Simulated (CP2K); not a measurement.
# Near-edge X-ray absorption of guanidinium by TDDFT, part 2 of 2

Wanted: line positions and strengths at the N K edge of guanidinium.

CP2K 2026.2; core excitations of guanidinium by linear-response TDDFT with core-valence separation.

So far. Step 2 (Geometry): The optimisation converged. Bond lengths (Å): N1–C2 1.339, C2–N3 1.341, C2–N4 1.341, N–H 1.014. Step 4 (GW2X correction, N K edge): Against PBEh(45%) in aug-cc-pVDZ, the leading lines move by +5.72 eV (N1, to 404.00) and +5.72 eV (N4, to 404.01).

## 5. Another functional, N K edge

Level of this step: core excitations by linear-response TDDFT with core-valence separation, all-electron GAPW, PBE (CP2K).

Changed: functional from PBEh(45%) to PBE.

The input, run.inp:

```
&GLOBAL
  PROJECT mol
  RUN_TYPE ENERGY
  PRINT_LEVEL LOW
  PREFERRED_DIAG_LIBRARY SCALAPACK
&END GLOBAL
&FORCE_EVAL
  &DFT
    BASIS_SET_FILE_NAME EMSL_BASIS_SETS
    POTENTIAL_FILE_NAME POTENTIAL
    AUTO_BASIS RI_XAS MEDIUM
    CHARGE 1
    &MGRID
      CUTOFF 300
      REL_CUTOFF 50
      NGRIDS 5
    &END MGRID
    &QS
      METHOD GAPW
    &END QS
    &POISSON
      PERIODIC NONE
      PSOLVER WAVELET
    &END POISSON
    &SCF
      SCF_GUESS ATOMIC
      EPS_SCF 1.0E-07
      MAX_SCF 60
    &END SCF
    &XC
      &XC_FUNCTIONAL
        &PBE
        &END PBE
      &END XC_FUNCTIONAL
    &END XC
    &XAS_TDP
      &DONOR_STATES
        DEFINE_EXCITED BY_INDEX
        ATOM_LIST 1 4
        STATE_TYPES 1s 1s
        N_SEARCH 4
        LOCALIZE
      &END DONOR_STATES
      TAMM_DANCOFF T
      N_EXCITED 30
      GRID N 150 200
      &KERNEL
        RI_REGION 3
        &XC_FUNCTIONAL
          &PBE
          &END PBE
        &END XC_FUNCTIONAL
      &END KERNEL
    &END XAS_TDP
    &LOCALIZE
    &END LOCALIZE
  &END DFT
  &SUBSYS
    &CELL
      ABC 12 12 12
      PERIODIC NONE
    &END CELL
    &TOPOLOGY
      &CENTER_COORDINATES
      &END CENTER_COORDINATES
    &END TOPOLOGY
    &COORD
      N    -0.592524    0.933316    0.748487
      C     0.002718   -0.002151   -0.002990
      N     1.340518   -0.101367   -0.008737
      N    -0.745847   -0.831644   -0.745247
      H    -1.602340    1.014800    0.788181
      H    -0.057610    1.556951    1.342404
      H     1.916448    0.503899    0.565499
      H     1.817454   -0.811523   -0.552643
      H    -1.754713   -0.739160   -0.780153
      H    -0.324105   -1.523121   -1.354803
    &END COORD
    &KIND N
      BASIS_SET aug-cc-pVDZ
      POTENTIAL ALL
    &END KIND
    &KIND C
      BASIS_SET aug-cc-pVDZ
      POTENTIAL ALL
    &END KIND
    &KIND H
      BASIS_SET aug-cc-pVDZ
      POTENTIAL ALL
    &END KIND
  &END SUBSYS
&END FORCE_EVAL
```

On the command line:

```
OMP_NUM_THREADS=4 cp2k.psmp -i run.inp -o run.out
```

Numbers of over 12 decimals in the logs are rounded to 6 here.

The log of the run:

```text
 [... SCF ...]
 Total energy:                                              -205.554827
 [...]
  # Start of calculations for donor state of type 1s for atom   1 of kind N
    The following localized MO(s) have been associated with the donor state(s)
    based on the overlap with the components of a minimal STO basis:
                                             Spin   MO index     overlap(sum)
                                                1          3          0.99009
[...]
Mulliken population analysis retricted to the associated MO(s) yields:
                                                  Spin  MO index     charge
                                                     1         2      0.990
    Calculations done:
    First singlet XAS excitation energy (eV):                381.614294
  !===========================================================================!
  !     End of TDDFPT driven X-rays absorption spectroscopy calculations      !
  !===========================================================================!
 ENERGY| Total FORCE_EVAL ( QS ) energy [hartree]           -205.554827
```

Elapsed: 21 s, on 4 threads of Arm Neoverse V1, shared host; peak memory 1 GiB; 49 s of CPU time.

Against PBEh(45%) in aug-cc-pVDZ, the leading lines move by -16.67 eV (N1, to 381.61) and -16.68 eV (N4, to 381.61); the strength of N1's goes from 0.0194 to 0.0100. The next line of N1 over the strength cut lies 1.64 eV higher, against 1.27.

## 6. Another basis, N K edge

Changed: basis from aug-cc-pVDZ to 6-311G**.

The input, run.inp:

```
&GLOBAL
  PROJECT mol
  RUN_TYPE ENERGY
  PRINT_LEVEL LOW
  PREFERRED_DIAG_LIBRARY SCALAPACK
&END GLOBAL
&FORCE_EVAL
  &DFT
    BASIS_SET_FILE_NAME EMSL_BASIS_SETS
    POTENTIAL_FILE_NAME POTENTIAL
    AUTO_BASIS RI_XAS MEDIUM
    CHARGE 1
    &MGRID
      CUTOFF 300
      REL_CUTOFF 50
      NGRIDS 5
    &END MGRID
    &QS
      METHOD GAPW
    &END QS
    &POISSON
      PERIODIC NONE
      PSOLVER WAVELET
    &END POISSON
    &SCF
      SCF_GUESS ATOMIC
      EPS_SCF 1.0E-07
      MAX_SCF 60
    &END SCF
    &XC
      &XC_FUNCTIONAL
        &HYB_GGA_XC_PBEH
          _BETA 0.45
        &END HYB_GGA_XC_PBEH
      &END XC_FUNCTIONAL
      &HF
        FRACTION 0.45
        &MEMORY
          MAX_MEMORY 6000
        &END MEMORY
      &END HF
    &END XC
    &XAS_TDP
      &DONOR_STATES
        DEFINE_EXCITED BY_INDEX
        ATOM_LIST 1 4
        STATE_TYPES 1s 1s
        N_SEARCH 4
        LOCALIZE
      &END DONOR_STATES
      TAMM_DANCOFF T
      N_EXCITED 30
      GRID N 150 200
      &KERNEL
        RI_REGION 3
        &XC_FUNCTIONAL
          &HYB_GGA_XC_PBEH
            _BETA 0.45
          &END HYB_GGA_XC_PBEH
        &END XC_FUNCTIONAL
        &EXACT_EXCHANGE
          FRACTION 0.45
        &END EXACT_EXCHANGE
      &END KERNEL
    &END XAS_TDP
    &LOCALIZE
    &END LOCALIZE
  &END DFT
  &SUBSYS
    &CELL
      ABC 12 12 12
      PERIODIC NONE
    &END CELL
    &TOPOLOGY
      &CENTER_COORDINATES
      &END CENTER_COORDINATES
    &END TOPOLOGY
    &COORD
      N    -0.592524    0.933316    0.748487
      C     0.002718   -0.002151   -0.002990
      N     1.340518   -0.101367   -0.008737
      N    -0.745847   -0.831644   -0.745247
      H    -1.602340    1.014800    0.788181
      H    -0.057610    1.556951    1.342404
      H     1.916448    0.503899    0.565499
      H     1.817454   -0.811523   -0.552643
      H    -1.754713   -0.739160   -0.780153
      H    -0.324105   -1.523121   -1.354803
    &END COORD
    &KIND N
      BASIS_SET 6-311G**
      POTENTIAL ALL
    &END KIND
    &KIND C
      BASIS_SET 6-311G**
      POTENTIAL ALL
    &END KIND
    &KIND H
      BASIS_SET 6-311G**
      POTENTIAL ALL
    &END KIND
  &END SUBSYS
&END FORCE_EVAL
```

The log of the run:

```text
 [... SCF ...]
 Total energy:                                              -205.605110
 [...]
  # Start of calculations for donor state of type 1s for atom   1 of kind N
    The following localized MO(s) have been associated with the donor state(s)
    based on the overlap with the components of a minimal STO basis:
                                             Spin   MO index     overlap(sum)
                                                1          3          0.99911
[...]
Mulliken population analysis retricted to the associated MO(s) yields:
                                                  Spin  MO index     charge
                                                     1         2      1.000
    Calculations done:
    First singlet XAS excitation energy (eV):                398.000253
  !===========================================================================!
  !     End of TDDFPT driven X-rays absorption spectroscopy calculations      !
  !===========================================================================!
 ENERGY| Total FORCE_EVAL ( QS ) energy [hartree]           -205.605110
```

Run time: 22 s. Hardware: 4 threads; peak memory 1.3 GiB; 51 s of CPU time.

Against PBEh(45%) in aug-cc-pVDZ, the leading lines move by -0.29 eV (N1, to 397.99) and -0.29 eV (N4, to 398.00); the strength of N1's goes from 0.0194 to 0.0216. The next line of N1 over the strength cut lies 1.33 eV higher, against 1.27.

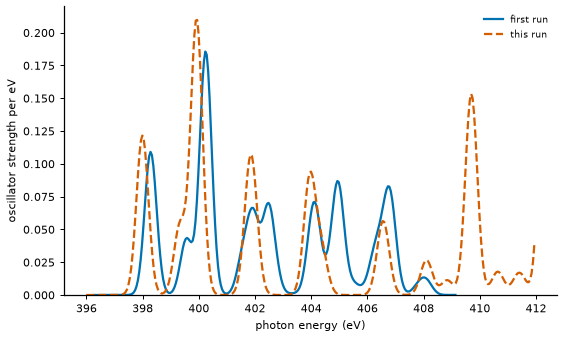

This run beside the first.

## 7. Full TDDFT, N K edge

Changed: the Tamm–Dancoff approximation dropped. The orbitals of the earlier run with this functional and basis are copied in, so most of the SCF is skipped.

The input, run.inp:

```
&GLOBAL
  PROJECT mol
  RUN_TYPE ENERGY
  PRINT_LEVEL LOW
  PREFERRED_DIAG_LIBRARY SCALAPACK
&END GLOBAL
&FORCE_EVAL
  &DFT
    BASIS_SET_FILE_NAME EMSL_BASIS_SETS
    POTENTIAL_FILE_NAME POTENTIAL
    AUTO_BASIS RI_XAS MEDIUM
    CHARGE 1
    &MGRID
      CUTOFF 300
      REL_CUTOFF 50
      NGRIDS 5
    &END MGRID
    &QS
      METHOD GAPW
    &END QS
    &POISSON
      PERIODIC NONE
      PSOLVER WAVELET
    &END POISSON
    &SCF
      SCF_GUESS RESTART
      EPS_SCF 1.0E-07
      MAX_SCF 60
    &END SCF
    &XC
      &XC_FUNCTIONAL
        &HYB_GGA_XC_PBEH
          _BETA 0.45
        &END HYB_GGA_XC_PBEH
      &END XC_FUNCTIONAL
      &HF
        FRACTION 0.45
        &MEMORY
          MAX_MEMORY 6000
        &END MEMORY
      &END HF
    &END XC
    &XAS_TDP
      &DONOR_STATES
        DEFINE_EXCITED BY_INDEX
        ATOM_LIST 1 4
        STATE_TYPES 1s 1s
        N_SEARCH 4
        LOCALIZE
      &END DONOR_STATES
      TAMM_DANCOFF F
      N_EXCITED 30
      GRID N 150 200
      &KERNEL
        RI_REGION 3
        &XC_FUNCTIONAL
          &HYB_GGA_XC_PBEH
            _BETA 0.45
          &END HYB_GGA_XC_PBEH
        &END XC_FUNCTIONAL
        &EXACT_EXCHANGE
          FRACTION 0.45
        &END EXACT_EXCHANGE
      &END KERNEL
    &END XAS_TDP
    &LOCALIZE
    &END LOCALIZE
  &END DFT
  &SUBSYS
    &CELL
      ABC 12 12 12
      PERIODIC NONE
    &END CELL
    &TOPOLOGY
      &CENTER_COORDINATES
      &END CENTER_COORDINATES
    &END TOPOLOGY
    &COORD
      N    -0.592524    0.933316    0.748487
      C     0.002718   -0.002151   -0.002990
      N     1.340518   -0.101367   -0.008737
      N    -0.745847   -0.831644   -0.745247
      H    -1.602340    1.014800    0.788181
      H    -0.057610    1.556951    1.342404
      H     1.916448    0.503899    0.565499
      H     1.817454   -0.811523   -0.552643
      H    -1.754713   -0.739160   -0.780153
      H    -0.324105   -1.523121   -1.354803
    &END COORD
    &KIND N
      BASIS_SET aug-cc-pVDZ
      POTENTIAL ALL
    &END KIND
    &KIND C
      BASIS_SET aug-cc-pVDZ
      POTENTIAL ALL
    &END KIND
    &KIND H
      BASIS_SET aug-cc-pVDZ
      POTENTIAL ALL
    &END KIND
  &END SUBSYS
&END FORCE_EVAL
```

The log of the run:

```text
 [... SCF ...]
 Total energy:                                              -205.582487
 [...]
  # Start of calculations for donor state of type 1s for atom   1 of kind N
    The following localized MO(s) have been associated with the donor state(s)
    based on the overlap with the components of a minimal STO basis:
                                             Spin   MO index     overlap(sum)
                                                1          3          0.99300
[...]
Mulliken population analysis retricted to the associated MO(s) yields:
                                                  Spin  MO index     charge
                                                     1         2      0.993
    Calculations done:
    First singlet XAS excitation energy (eV):                398.291063
  !===========================================================================!
  !     End of TDDFPT driven X-rays absorption spectroscopy calculations      !
  !===========================================================================!
 ENERGY| Total FORCE_EVAL ( QS ) energy [hartree]           -205.582487
```

Wall time 11 s (4 threads); peak memory 1.5 GiB; 31 s of CPU time.

Against PBEh(45%) in aug-cc-pVDZ, the leading lines stay where they were.

## 8. Scalar relativity, N K edge

Changed: relativity from none to ZORA.

The input, run.inp:

```
&GLOBAL
  PROJECT mol
  RUN_TYPE ENERGY
  PRINT_LEVEL LOW
  PREFERRED_DIAG_LIBRARY SCALAPACK
&END GLOBAL
&FORCE_EVAL
  &DFT
    BASIS_SET_FILE_NAME EMSL_BASIS_SETS
    POTENTIAL_FILE_NAME POTENTIAL
    AUTO_BASIS RI_XAS MEDIUM
    CHARGE 1
    &MGRID
      CUTOFF 300
      REL_CUTOFF 50
      NGRIDS 5
    &END MGRID
    &QS
      METHOD GAPW
    &END QS
    &POISSON
      PERIODIC NONE
      PSOLVER WAVELET
    &END POISSON
    &SCF
      SCF_GUESS ATOMIC
      EPS_SCF 1.0E-07
      MAX_SCF 60
    &END SCF
    &RELATIVISTIC
      METHOD ZORA
      ZORA_TYPE MP
      TRANSFORMATION ATOM
    &END RELATIVISTIC
    &XC
      &XC_FUNCTIONAL
        &HYB_GGA_XC_PBEH
          _BETA 0.45
        &END HYB_GGA_XC_PBEH
      &END XC_FUNCTIONAL
      &HF
        FRACTION 0.45
        &MEMORY
          MAX_MEMORY 6000
        &END MEMORY
      &END HF
    &END XC
    &XAS_TDP
      &DONOR_STATES
        DEFINE_EXCITED BY_INDEX
        ATOM_LIST 1 4
        STATE_TYPES 1s 1s
        N_SEARCH 4
        LOCALIZE
      &END DONOR_STATES
      TAMM_DANCOFF T
      N_EXCITED 30
      GRID N 150 200
      &KERNEL
        RI_REGION 3
        &XC_FUNCTIONAL
          &HYB_GGA_XC_PBEH
            _BETA 0.45
          &END HYB_GGA_XC_PBEH
        &END XC_FUNCTIONAL
        &EXACT_EXCHANGE
          FRACTION 0.45
        &END EXACT_EXCHANGE
      &END KERNEL
    &END XAS_TDP
    &LOCALIZE
    &END LOCALIZE
  &END DFT
  &SUBSYS
    &CELL
      ABC 12 12 12
      PERIODIC NONE
    &END CELL
    &TOPOLOGY
      &CENTER_COORDINATES
      &END CENTER_COORDINATES
    &END TOPOLOGY
    &COORD
      N    -0.592524    0.933316    0.748487
      C     0.002718   -0.002151   -0.002990
      N     1.340518   -0.101367   -0.008737
      N    -0.745847   -0.831644   -0.745247
      H    -1.602340    1.014800    0.788181
      H    -0.057610    1.556951    1.342404
      H     1.916448    0.503899    0.565499
      H     1.817454   -0.811523   -0.552643
      H    -1.754713   -0.739160   -0.780153
      H    -0.324105   -1.523121   -1.354803
    &END COORD
    &KIND N
      BASIS_SET aug-cc-pVDZ
      POTENTIAL ALL
    &END KIND
    &KIND C
      BASIS_SET aug-cc-pVDZ
      POTENTIAL ALL
    &END KIND
    &KIND H
      BASIS_SET aug-cc-pVDZ
      POTENTIAL ALL
    &END KIND
  &END SUBSYS
&END FORCE_EVAL
```

The log of the run:

```text
 [... SCF ...]
 Total energy:                                              -205.723921
 [...]
  # Start of calculations for donor state of type 1s for atom   1 of kind N
    The following localized MO(s) have been associated with the donor state(s)
    based on the overlap with the components of a minimal STO basis:
                                             Spin   MO index     overlap(sum)
                                                1          3          0.98852
[...]
Mulliken population analysis retricted to the associated MO(s) yields:
                                                  Spin  MO index     charge
                                                     1         2      0.988
    Calculations done:
    First singlet XAS excitation energy (eV):                398.845929
  !===========================================================================!
  !     End of TDDFPT driven X-rays absorption spectroscopy calculations      !
  !===========================================================================!
 ENERGY| Total FORCE_EVAL ( QS ) energy [hartree]           -205.723921
```

Wall time 29 s (4 threads); peak memory 1.5 GiB; 78 s of CPU time.

Against PBEh(45%) in aug-cc-pVDZ, the leading lines move by +0.55 eV (N1, to 398.83) and +0.56 eV (N4, to 398.85).

## 9. A changed run, N K edge

In this try the input is made faulty on purpose, to show what that does.

The input, run.inp:

```
&GLOBAL
  PROJECT mol
  RUN_TYPE ENERGY
  PRINT_LEVEL LOW
  PREFERRED_DIAG_LIBRARY SCALAPACK
&END GLOBAL
&FORCE_EVAL
  &DFT
    BASIS_SET_FILE_NAME EMSL_BASIS_SETS
    POTENTIAL_FILE_NAME POTENTIAL
    AUTO_BASIS RI_XAS MEDIUM
    CHARGE 1
    &MGRID
      CUTOFF 300
      REL_CUTOFF 50
      NGRIDS 5
    &END MGRID
    &QS
      METHOD GAPW
    &END QS
    &POISSON
      PERIODIC NONE
      PSOLVER WAVELET
    &END POISSON
    &SCF
      SCF_GUESS RESTART
      EPS_SCF 1.0E-07
      MAX_SCF 60
    &END SCF
    &XC
      &XC_FUNCTIONAL
        &HYB_GGA_XC_PBEH
          _BETA 0.45
        &END HYB_GGA_XC_PBEH
      &END XC_FUNCTIONAL
      &HF
        FRACTION 0.45
        &MEMORY
          MAX_MEMORY 6000
        &END MEMORY
      &END HF
    &END XC
    &XAS_TDP
      &DONOR_STATES
        DEFINE_EXCITED BY_INDEX
        ATOM_LIST 1 4
        STATE_TYPES 1s 1s
        N_SEARCH 4
        LOCALIZE
      &END DONOR_STATES
      TAMM_DANCOFF T
      N_EXCITED 30
      GRID N 150 200
      &KERNEL
        RI_REGION 3
        &XC_FUNCTIONAL
          &HYB_GGA_XC_PBEH
            _BETA 0.45
          &END HYB_GGA_XC_PBEH
        &END XC_FUNCTIONAL
      &END KERNEL
    &END XAS_TDP
    &LOCALIZE
    &END LOCALIZE
  &END DFT
  &SUBSYS
    &CELL
      ABC 12 12 12
      PERIODIC NONE
    &END CELL
    &TOPOLOGY
      &CENTER_COORDINATES
      &END CENTER_COORDINATES
    &END TOPOLOGY
    &COORD
      N    -0.592524    0.933316    0.748487
      C     0.002718   -0.002151   -0.002990
      N     1.340518   -0.101367   -0.008737
      N    -0.745847   -0.831644   -0.745247
      H    -1.602340    1.014800    0.788181
      H    -0.057610    1.556951    1.342404
      H     1.916448    0.503899    0.565499
      H     1.817454   -0.811523   -0.552643
      H    -1.754713   -0.739160   -0.780153
      H    -0.324105   -1.523121   -1.354803
    &END COORD
    &KIND N
      BASIS_SET aug-cc-pVDZ
      POTENTIAL ALL
    &END KIND
    &KIND C
      BASIS_SET aug-cc-pVDZ
      POTENTIAL ALL
    &END KIND
    &KIND H
      BASIS_SET aug-cc-pVDZ
      POTENTIAL ALL
    &END KIND
  &END SUBSYS
&END FORCE_EVAL
```

The log of the run:

```text
 [... SCF ...]
 Total energy:                                              -205.582487
 [...]
  # Start of calculations for donor state of type 1s for atom   1 of kind N
    The following localized MO(s) have been associated with the donor state(s)
    based on the overlap with the components of a minimal STO basis:
                                             Spin   MO index     overlap(sum)
                                                1          3          0.99300
[...]
Mulliken population analysis retricted to the associated MO(s) yields:
                                                  Spin  MO index     charge
                                                     1         2      0.993
    Calculations done:
    First singlet XAS excitation energy (eV):                402.881302
  !===========================================================================!
  !     End of TDDFPT driven X-rays absorption spectroscopy calculations      !
  !===========================================================================!
 ENERGY| Total FORCE_EVAL ( QS ) energy [hartree]           -205.582487
```

Run time: 11 s. Hardware: 4 threads; peak memory 1.5 GiB; 30 s of CPU time.

The input has a fault: exact exchange is left out of the kernel though the ground state has it. Against PBEh(45%) in aug-cc-pVDZ, the leading lines move by +4.70 eV (N1, to 402.98) and +4.70 eV (N4, to 402.99); the strength of N1's goes from 0.0194 to 0.0066, so the two may not be the same state. The next line of N1 over the strength cut lies 0.85 eV higher, against 1.27.

Exact exchange in the kernel carries most of the electron–hole attraction. Without it the lines fall back towards bare orbital-energy differences, higher up and mixed.

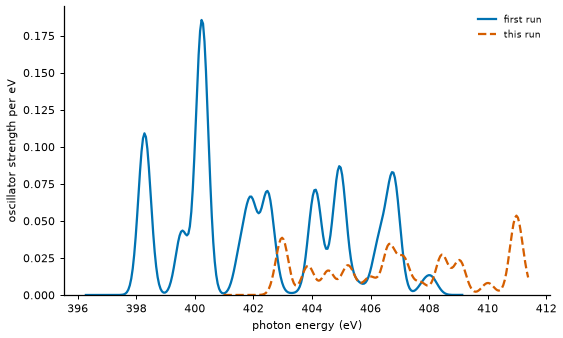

This run beside the first.

## 10. The N K edge level by level

| level | exact exchange (%) | N1 (eV) | N4 (eV) |
| --- | --- | --- | --- |
| PBE | 0 | 381.61 | 381.61 |
| PBEh(45%) | 45 | 398.28 | 398.29 |
| PBEh(45%) + GW2X | 45 | 404.00 | 404.01 |

Leading lines.

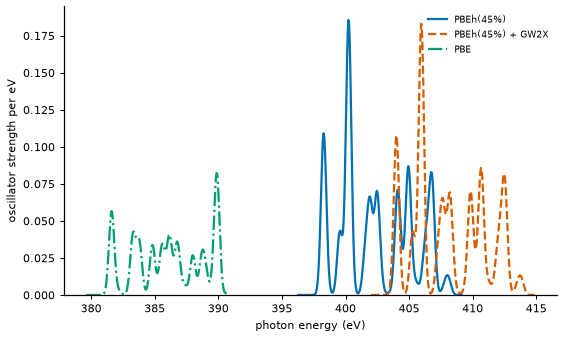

The spectrum at each level.

## 11. Summary of results

| Property | Result |
| --- | --- |
| N 1s ionisation energy, PBEh(45%) + GW2X | N1 412.61 and N4 412.61 eV |
| N K edge, leading lines, PBEh(45%) + GW2X | N1 404.00 eV and N4 404.01 eV |

What this shows: ZORA raises the N K line by 0.55 eV in this basis. At the N K edge the leading line of N1 moves from 381.6 eV (PBE) to 398.3 eV (PBEh(45%)); with GW2X it lies at 404.0 eV (PBEh(45%)). At PBEh(45%) + GW2X the leading lines run from N1 (bonded to C and 2 H) to N4 (bonded to C and 2 H) over 0.01 eV. Lines are vertical, at one geometry, with no vibrational structure. GW2X ionisation energies and lines can be off by 1 to 2 eV either way, and a good line position may hide errors that cancel. These values hold no scalar relativity, about 0.2 eV for N 1s. Rydberg lines, and the discretised continuum above threshold, depend on the basis and the box. The ion (charge +1) is isolated, with no counter-ion or solvent.

[Banner, clock and machine lines of the logs are left out without a mark of their own.]

[Logs are printed without paths, hosts, clocks, repeated set-up lines and the standing remarks that a program may print on its own settings, such as how far it seeks lower states.]

[Hosts, paths, dates, database ids (printed as entryN), source tags and the programs' standing remarks are cut or masked in the printed files.]
